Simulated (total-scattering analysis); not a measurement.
# Coordination and bond angles in disordered BeF₂

Disordered BeF₂ at 1100 K, in a periodic box of 72 atoms; ab initio molecular dynamics, DFT, PBE, plane waves, PAW, Langevin thermostat, no spin, fixed volume, run in the unnamed code. The density is 1.87 g/cm³. All curves are averages over 1.2 ps. Such a short run of a small cell gives bond lengths well, but not slow rearrangements or the number of rare bonds. How it was made: a classical melt of SiO2 with the elements renamed and the cell rescaled, rescaled to the set density and run at 1430 K first.

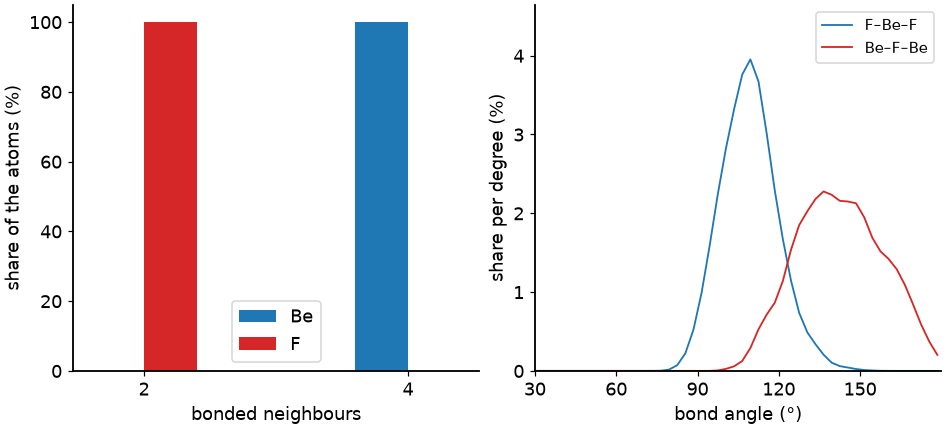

Two atoms count as bonded up to 2.24 Å for Be–F, the first minimum of their pair function; no other pairs are counted. All Be atoms have four neighbours. All F atoms have two neighbours. The F–Be–F angle is most often about 109°, near the 109.5° in a regular tetrahedron. The Be–F–Be angle is most common between 128° and 152°.

Unless a measurement is named, the values are calculated.

Cost of the run (unnamed code, dynamics of 1035 steps, PBE, BeF2, 72 atoms, k-mesh 1×1×1, cutoff 420 eV): 66 min of wall time on 4 threads of Arm Neoverse V2, shared host.
